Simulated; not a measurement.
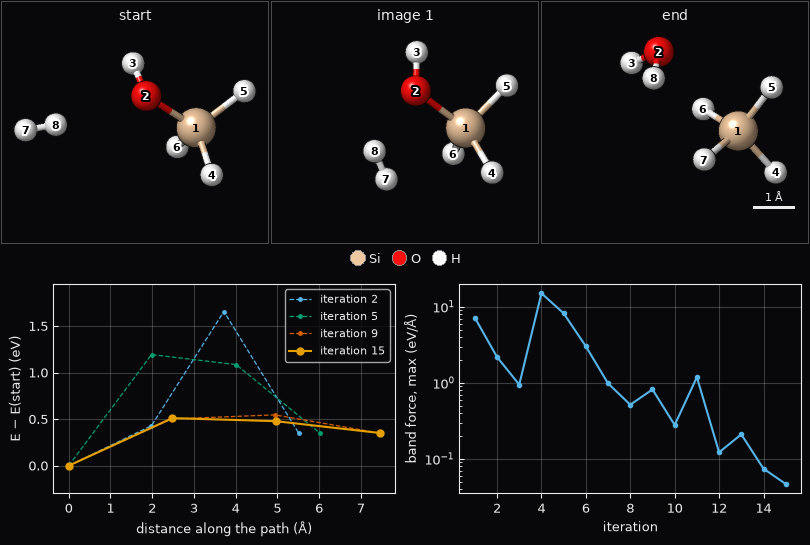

A nudged-elastic-band calculation for SiH₆O, made up at the start of SiH$_{4}$O and H$_{2}$. Images are numbered from 0 (start) to 3 (end). The plot follows the band through its iterations. Style: ball-and-stick. Shown at a tilt.

These are results of RKS PBE/cc-pVDZ, not measurements. Set-up: 2 movable images; no climbing image; force threshold 0.05 eV/Å; iteration limit 60; starting path through a guess of the saddle point.

Question: Judge this run.

Answer: The run is converged, with reservations. The band converged in 15 iterations. The largest component of the band force went from 7.2 to 0.047 eV/Å. No image climbed, so unless symmetry puts the highest image on the saddle point, the true maximum along this path can be higher. So few images resolve the path coarsely. The first iteration put the highest image at 3.14 eV. The highest point, image 1, lies 0.51 eV above the start and 0.16 eV above the end; the end is at +0.35 eV relative to the start.

Limits of the set-up: the start holds two separate molecules, 2.4 Å apart at their closest, whose relative position is a soft coordinate and is computed without a dispersion correction.

Timing: the PBE/cc-pVDZ path search behind this (8 atoms in its input) took 36 s of wall time on one thread of AMD EPYC 7R43 (Zen 3), with a peak memory of 0.12 GiB. The command was `dft run input.yaml --threads 1 --pin off --max-ram 2048MiB --backend cpu --events-out ev --progress --plain --runs-dir out`. The host was shared with other jobs. The program was a development build.
